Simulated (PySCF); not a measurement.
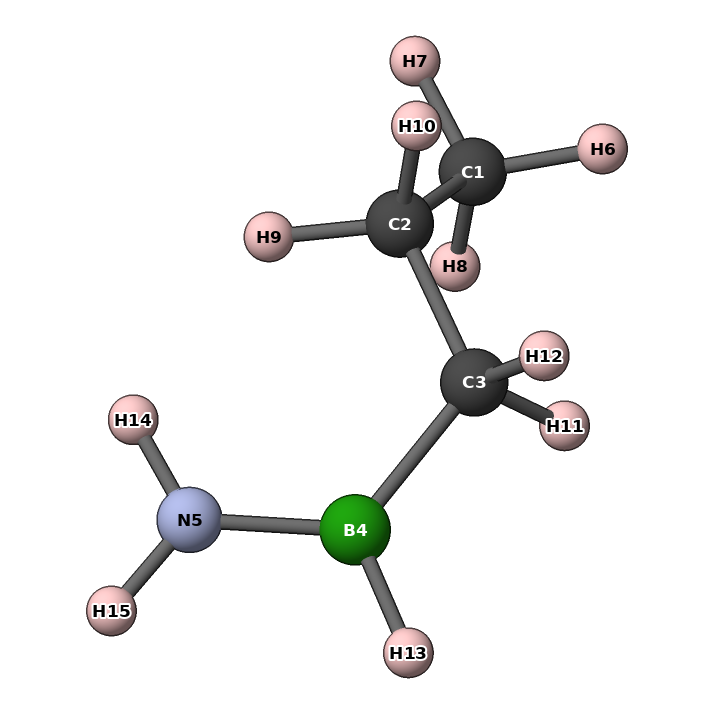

The questions are on isotropic NMR shieldings of the H atoms. Geometry: an image of a reaction path computed with GFN2-xTB, not a minimum. Level of theory: GIAO PBE0/pcSseg-1 NMR shielding, non-relativistic, gas phase (PySCF 2.14.0).

Give the isotropic NMR shieldings of the H atoms atom by atom.

```
atom  σ (ppm)
  H6    30.68
  H7    30.59
  H8    30.98
  H9    30.58
 H10    30.43
 H11    31.27
 H12    30.27
 H13    26.70
 H14    27.31
 H15    27.33
```

Run time: the PBE0/pcSseg-1 NMR shielding run behind this (15 atoms in its input) needed 29 s (wall time) on one thread (processor not recorded).
